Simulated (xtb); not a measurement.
Run report: C2H5NOSi, geometry relaxation (part 1 of 4)

The run: geometry relaxation of C2H5NOSi. Method and program: GFN1-xTB (xtb 6.7.1 later snapshot).

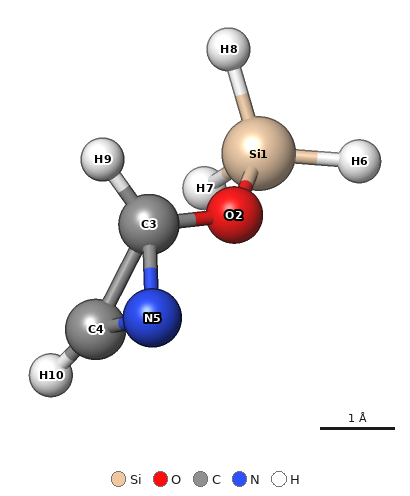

**Figure 1.** The starting structure (ball-and-stick view, seen at a tilt; atoms are numbered from 1 in the order of the input). Bond lengths as drawn: C–C 1.61 Å, C–H 1.05 to 1.10 Å, C–N 1.35 to 1.55 Å, C–O 1.33 Å, H–Si 1.38 to 1.54 Å and O–Si 1.62 Å.

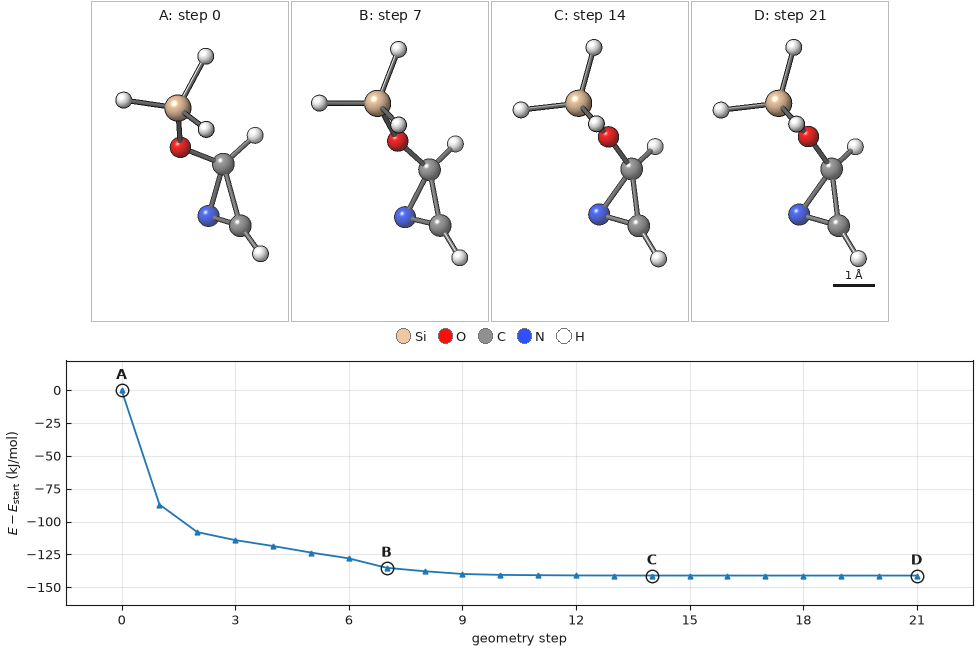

**Figure 2.** Frames of the relaxation (ball-and-stick view, seen at an oblique angle) above the curves, on which the letters mark them (steps are counted from 0).

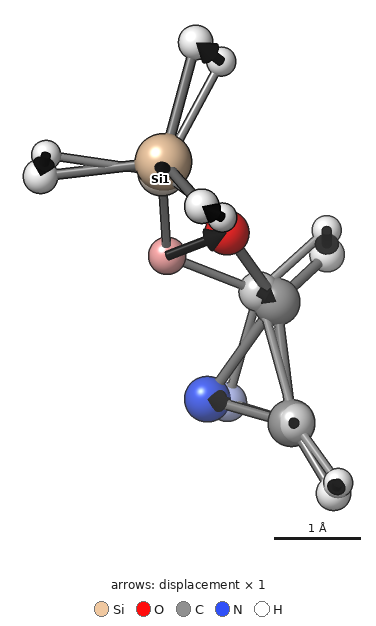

**Figure 3.** Start (faint) and end (solid) with the displacements as black arrows, at true length (ball-and-stick view, seen at an oblique angle). The two geometries are laid on each other by the best rigid fit. The largest move after the best rigid fit is that of O2, 0.79 Å. Largest moves by element: O 0.79 Å, H 0.57 Å, N 0.34 Å, C 0.24 Å, Si 0.19 Å. Distances before and after: C3–C4 1.614 → 1.443 Å, C4–N5 1.351 → 1.260 Å, Si1–H7 1.536 → 1.449 Å, C3–N5 1.549 → 1.475 Å. Among the angles that change: Si1–O2–C3 128.5° → 175.2°, H7–Si1–H8 102.2° → 110.7°, N5–C3–H9 125.8° → 117.4°. Over 21 geometry steps the energy falls by 141.1 kJ/mol. (Atoms are counted from 1 in the order of the input.)

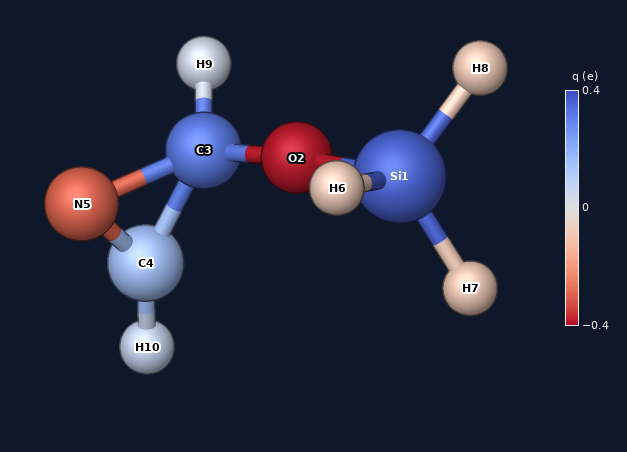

**Figure 4.** Mulliken charges, as the colour of each atom (ball-and-stick view, seen at a tilt; atoms are numbered from 1 in the order of the input). By element: Si +0.35, O −0.38, C +0.14 to +0.31, N −0.29 and H −0.08 to +0.06 e.

These pictures come from the run below.

The input (geom.xyz):
```
10

Si    -1.56014000    -0.59586000    -0.06382000
O     -0.35724000     0.21214000     0.65111000
C      0.94863000    -0.00266000     0.56361000
C      1.74361000     1.05268000    -0.36273000
N      1.69922000     1.29068000     0.96591000
H     -2.70099000    -0.03878000     0.46664000
H     -1.55642000    -0.54953000    -1.59867000
H     -1.51012000    -2.04767000     0.20356000
H      1.34284000    -1.02652000     0.64223000
H      2.04923000     1.35832000    -1.32313000
```

Run as:
```bash
xtb geom.xyz -o extreme --gfn1 > geom.out 2> xtb.err
```

What the program printed:
```
* xtb version 6.7.1
   ID    Z sym.   atoms
    1   14 Si     1
    2    8 O      2
    3    6 C      3, 4
    4    7 N      5
    5    1 H      6-10

           -------------------------------------------------
          |                Calculation Setup                |
           -------------------------------------------------

          program call               : xtb geom.xyz -o extreme --gfn1
          coordinate file            : geom.xyz
          omp threads                :                     1

########################################################################
[WARNING] Please study the warnings concerning your input carefully
-1- prog_main_parseArguments: The use of '--gfn1' is discouraged, please use '--gfn 1' next time
########################################################################

           -------------------------------------------------
          |                 G F N 1 - x T B                 |
           -------------------------------------------------

      * Hamiltonian:
        H0-scaling (s, p, d)           1.850000    2.250000    2.000000
        zeta-weighting                 0.000000
      * Dispersion:
        s8                             2.400000
        a1                             0.630000
        a2                             5.000000
        s9                             0.000000
      * Repulsion:
        kExp                           1.500000
        rExp                           1.000000
      * Coulomb:
        alpha                          2.000000
        third order                    atomic
        anisotropic                    false
      * Halogen bond correction:
        rad-scale                      1.300000
        damping                        0.440000

          ...................................................
          :                      SETUP                      :
          :.................................................:
          :  # basis functions                  36          :
          :  # atomic orbitals                  35          :
          :  # shells                           21          :
          :  # electrons                        28          :
          :  # halogen bonds                     0          :
          :  max. iterations                   250          :
          :  Hamiltonian                  GFN1-xTB          :
          :  restarted?                      false          :
          :  GBSA solvation                  false          :
          :  PC potential                    false          :
          :  electronic temp.          300.0000000     K    :
          :  accuracy                    1.0000000          :
          :  -> integral cutoff          0.2500000E+02      :
          :  -> integral neglect         0.1000000E-07      :
          :  -> SCF convergence          0.1000000E-05 Eh   :
          :  -> wf. convergence          0.2000000E-04 e    :
          :  Broyden damping             0.4000000          :
          :  net charge                          0          :
          :  unpaired electrons                  0          :
          ...................................................

 iter      E             dE          RMSdq      gap      omega  full diag
   1    -16.7279750 -0.167280E+02  0.745E+00    3.08       0.0  T
   2    -16.7546155 -0.266406E-01  0.437E+00    3.20       1.0  T
   3    -16.7524572  0.215827E-02  0.919E-01    2.88       1.0  T
   4    -16.7572879 -0.483063E-02  0.355E-01    3.02       1.0  T
   5    -16.7576903 -0.402470E-03  0.118E-01    3.05       1.0  T
   6    -16.7578272 -0.136832E-03  0.154E-02    3.03       2.1  T
   7    -16.7578289 -0.175853E-05  0.434E-03    3.04       7.3  T
   8    -16.7578290 -0.656528E-07  0.161E-03    3.04      19.6  T
   9    -16.7578290 -0.127015E-07  0.568E-04    3.04      55.7  T
  10    -16.7578290 -0.187947E-08  0.290E-04    3.04     109.0  T
  11    -16.7578290 -0.700240E-09  0.630E-06    3.04    5023.1  T
  12    -16.7578290 -0.959233E-13  0.182E-06    3.04   17358.0  T

   *** convergence criteria satisfied after 12 iterations ***

         #    Occupation            Energy/Eh            Energy/eV
      -------------------------------------------------------------
         1        2.0000           -0.8133241             -22.1317
       ...           ...                  ...                  ...
         8        2.0000           -0.5688006             -15.4779
         9        2.0000           -0.5180468             -14.0968
        10        2.0000           -0.4950340             -13.4706
        11        2.0000           -0.4689044             -12.7595
        12        2.0000           -0.4630537             -12.6003
        13        2.0000           -0.4578082             -12.4576
        14        2.0000           -0.4162694             -11.3273 (HOMO)
        15                         -0.3045674              -8.2877 (LUMO)
        16                         -0.1879458              -5.1143
        17                         -0.1727555              -4.7009
        18                         -0.1589307              -4.3247
        19                         -0.1426424              -3.8815
       ...                                ...                  ...
        35                          1.6663537              45.3438
      -------------------------------------------------------------
                  HL-Gap            0.1117020 Eh            3.0396 eV
             Fermi-level           -0.3604184 Eh           -9.8075 eV

 SCC (total)                   0 d,  0 h,  0 min,  0.006 sec
 SCC setup                      ...        0 min,  0.000 sec (  0.987%)
 Dispersion                     ...        0 min,  0.000 sec (  0.455%)
 classical contributions        ...        0 min,  0.000 sec (  0.097%)
 integral evaluation            ...        0 min,  0.001 sec ( 21.382%)
 iterations                     ...        0 min,  0.002 sec ( 39.024%)
 molecular gradient             ...        0 min,  0.002 sec ( 36.619%)
 printout                       ...        0 min,  0.000 sec (  1.273%)

         :::::::::::::::::::::::::::::::::::::::::::::::::::::
         ::                     SUMMARY                     ::
         :::::::::::::::::::::::::::::::::::::::::::::::::::::
         :: total energy             -16.625692348957 Eh    ::
         :: gradient norm              0.227984912757 Eh/a0 ::
         :: HOMO-LUMO gap              3.039566707856 eV    ::
         ::.................................................::
         :: SCC energy               -16.757829013236 Eh    ::
         :: -> electrostatic           0.042443916168 Eh    ::
         :: repulsion energy           0.135205229045 Eh    ::
         :: dispersion energy         -0.003068564766 Eh    ::
         :: halogen bond corr.         0.000000000000 Eh    ::
         :: add. restraining           0.000000000000 Eh    ::
         :: total charge              -0.000000000000 e     ::
         :::::::::::::::::::::::::::::::::::::::::::::::::::::

      -----------------------------------------------------------
     |                   =====================                   |
     |                        A N C O P T                        |
     |                   =====================                   |
     |               Approximate Normal Coordinate               |
     |                Rational Function Optimizer                |
      -----------------------------------------------------------

          ...................................................
          :                      SETUP                      :
          :.................................................:
          :   optimization level           extreme          :
          :   max. optcycles                   200          :
          :   ANC micro-cycles                  20          :
          :   degrees of freedom                24          :
          :.................................................:
          :   RF solver                   davidson          :
          :   write xtbopt.log                true          :
          :   linear?                        false          :
          :   energy convergence         0.5000000E-07 Eh   :
          :   grad. convergence          0.5000000E-04 Eh/α :
          :   maximum RF displ.          1.0000000          :
          :   Hlow (freq-cutoff)         0.1000000E-01      :
          :   Hmax (freq-cutoff)         5.0000000          :
          :   S6 in model hess.         20.0000000          :
          ...................................................

generating ANC from exact Hessian ...
Using Lindh-Hessian (1995)
 Shifting diagonal of input Hessian by    9.1782389273918023E-003
 Lowest  eigenvalues of input Hessian
    0.000000    0.000000    0.000000    0.000000    0.000000    0.000000
    0.010000    0.011734    0.019208    0.025310    0.029471    0.036410
    0.051691    0.052209    0.066867    0.074131    0.125191    0.164854
 Highest eigenvalues
    0.842315    0.934698    1.225545    1.395235    1.831400    2.056012

........................................................................
.............................. CYCLE    1 ..............................
........................................................................

 iter      E             dE          RMSdq      gap      omega  full diag
   1    -16.7578290 -0.167578E+02  0.791E-07    3.04       0.0  T
   2    -16.7578290  0.284217E-13  0.304E-07    3.04  100000.0  T
   3    -16.7578290 -0.177636E-13  0.314E-07    3.04  100000.0  T
     SCC iter.                  ...        0 min,  0.001 sec
     gradient                   ...        0 min,  0.002 sec
 * total energy  :   -16.6256923 Eh     change        0.1065814E-13 Eh
   gradient norm :     0.2279849 Eh/α   predicted     0.0000000E+00 (-100.00%)
   displ. norm   :     0.3163706 α      lambda       -0.4473588E-01
   maximum displ.:     0.2187903 α      in ANC's #11, #16, #23, ...

........................................................................
.............................. CYCLE    2 ..............................
........................................................................

 iter      E             dE          RMSdq      gap      omega  full diag
   1    -16.8072258 -0.168072E+02  0.339E-01    3.71       0.0  T
   2    -16.8079190 -0.693172E-03  0.162E-01    3.59       1.0  T
   3    -16.8080880 -0.168996E-03  0.847E-02    3.61       1.0  T
   4    -16.8080942 -0.621599E-05  0.250E-02    3.60       1.3  T
   5    -16.8080951 -0.908879E-06  0.662E-03    3.60       4.8  T
   6    -16.8080953 -0.214082E-06  0.101E-03    3.60      31.2  T
   7    -16.8080953 -0.550386E-08  0.308E-04    3.60     102.6  T
   8    -16.8080953 -0.135248E-09  0.822E-05    3.60     384.5  T
   9    -16.8080953 -0.159801E-10  0.149E-05    3.60    2117.3  T
     SCC iter.                  ...        0 min,  0.001 sec
     gradient                   ...        0 min,  0.002 sec
 * total energy  :   -16.6588327 Eh     change       -0.3314040E-01 Eh
   gradient norm :     0.1006182 Eh/α   predicted    -0.2460676E-01 ( -25.75%)
   displ. norm   :     0.3189294 α      lambda       -0.1876679E-01
   maximum displ.:     0.1692868 α      in ANC's #11, #4, #16, ...

........................................................................
.............................. CYCLE    3 ..............................
........................................................................

 iter      E             dE          RMSdq      gap      omega  full diag
   1    -16.8412730 -0.168413E+02  0.221E-01    4.15       0.0  T
   2    -16.8415979 -0.324934E-03  0.926E-02    4.07       1.0  T
   3    -16.8416380 -0.400509E-04  0.545E-02    4.07       1.0  T
   4    -16.8416404 -0.245084E-05  0.174E-02    4.06       1.8  T
   5    -16.8416406 -0.200100E-06  0.333E-03    4.06       9.5  T
   6    -16.8416407 -0.558544E-07  0.732E-04    4.06      43.2  T
   7    -16.8416407 -0.316659E-08  0.223E-04    4.06     142.0  T
   8    -16.8416407 -0.104095E-09  0.532E-05    4.06     594.0  T
   9    -16.8416407 -0.387246E-11  0.122E-05    4.06    2583.4  T
     SCC iter.                  ...        0 min,  0.001 sec
     gradient                   ...        0 min,  0.002 sec
 * total energy  :   -16.6668396 Eh     change       -0.8006804E-02 Eh
   gradient norm :     0.0608639 Eh/α   predicted    -0.1033783E-01 (  29.11%)
   displ. norm   :     0.1783307 α      lambda       -0.3585532E-02
   maximum displ.:     0.1259193 α      in ANC's #4, #9, #1, ...

........................................................................
.............................. CYCLE    4 ..............................
........................................................................

 iter      E             dE          RMSdq      gap      omega  full diag
   1    -16.8331105 -0.168331E+02  0.620E-02    3.92       0.0  T
   2    -16.8331162 -0.568486E-05  0.306E-02    3.93       1.0  T
   3    -16.8331166 -0.419137E-06  0.176E-02    3.93       1.8  T
   4    -16.8331173 -0.694379E-06  0.372E-03    3.93       8.5  T
   5    -16.8331173 -0.192720E-07  0.825E-04    3.93      38.3  T
   6    -16.8331173 -0.279403E-08  0.217E-04    3.93     145.9  T
   7    -16.8331173 -0.136193E-09  0.155E-05    3.93    2043.8  T
   8    -16.8331173 -0.671463E-12  0.501E-06    3.93    6307.2  T
     SCC iter.                  ...        0 min,  0.001 sec
     gradient                   ...        0 min,  0.002 sec
 * total energy  :   -16.6691521 Eh     change       -0.2312562E-02 Eh
   gradient norm :     0.0223707 Eh/α   predicted    -0.1849777E-02 ( -20.01%)
   displ. norm   :     0.3176202 α      lambda       -0.3154419E-02
   maximum displ.:     0.2293576 α      in ANC's #4, #3, #1, ...

........................................................................
.............................. CYCLE    5 ..............................
........................................................................
```

Time and hardware: the xtb run behind this (10 atoms in its input) took 0.12 s of wall time on one thread of Arm Neoverse V2. The host was shared with other jobs.
